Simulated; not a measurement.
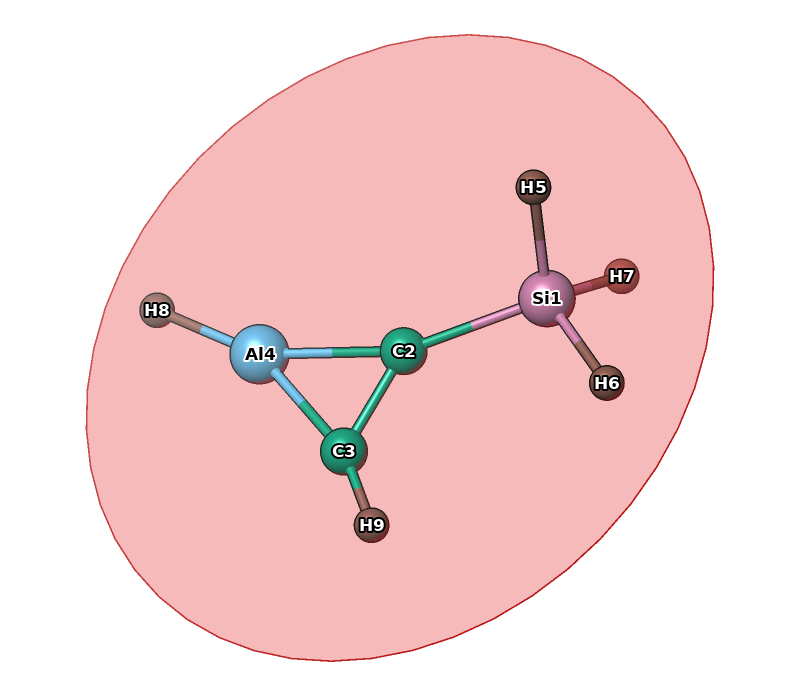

A disc through the centre of mass is drawn in. Depth is shown by fading: the farther an atom, the more it takes the colour of the background. The geometry was computed by an optimisation with PBE-D4/def2-SVP. No frequency run is at hand to confirm it as a minimum.

### Is the plane of the disc a mirror plane of the structure?

Yes. The reflection leaves Si1, C2, C3, Al4, H6, H8, H9 in place and moves H5 ↔ H7. The point group is Cs.

Time and hardware: the calculation behind this (9 atoms in its input) took 57 s on 2 threads of Intel Xeon Platinum 8259CL. The host was shared, and the program was a development build.
